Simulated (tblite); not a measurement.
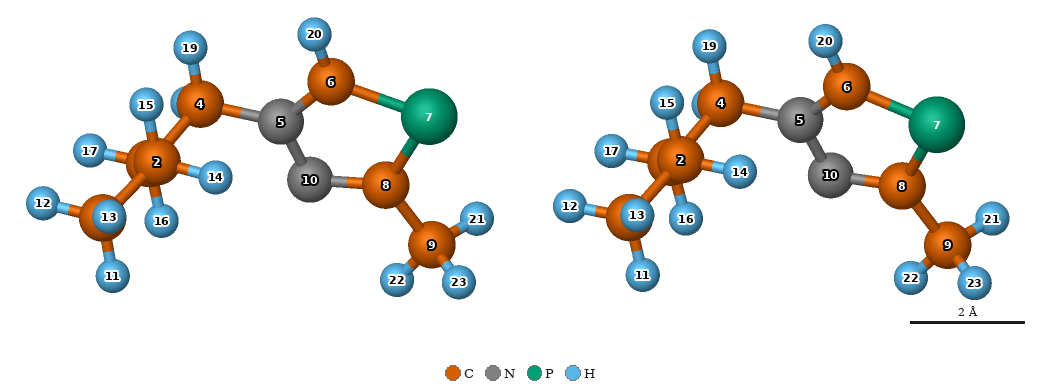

Two geometries of C7H13N2P, drawn at one scale. One is the start of a relaxation, the other its converged end. Style: ball-and-stick. Shown at a tilt.

Level of theory: GFN2-xTB geometry optimisation, gas phase in tblite. 

Which of the two is the end point?

The right one is the relaxed one. The largest move after the best rigid fit is that of the P atom, 0.31 Å. Largest moves by element: P 0.31 Å, H 0.22 Å, C 0.15 Å, N 0.08 Å. Near-neighbour distances that change, for instance: C–P 1.834 → 1.721 Å, C–P 1.850 → 1.774 Å, C–N 1.355 → 1.308 Å, N–N 1.355 → 1.321 Å. Among the angles between lasting bonds that change: P–C–H 122.7° → 127.9°, C–P–C 81.6° → 85.8°, P–C–C 121.3° → 125.3°. The energy falls by 11.1 kcal/mol in 73 geometry steps.

The GFN2-xTB geometry optimisation behind this (23 atoms in its input) took 0.69 s on one thread of Arm Neoverse V1, with a peak memory of 0.18 GiB. The host was shared with other jobs.
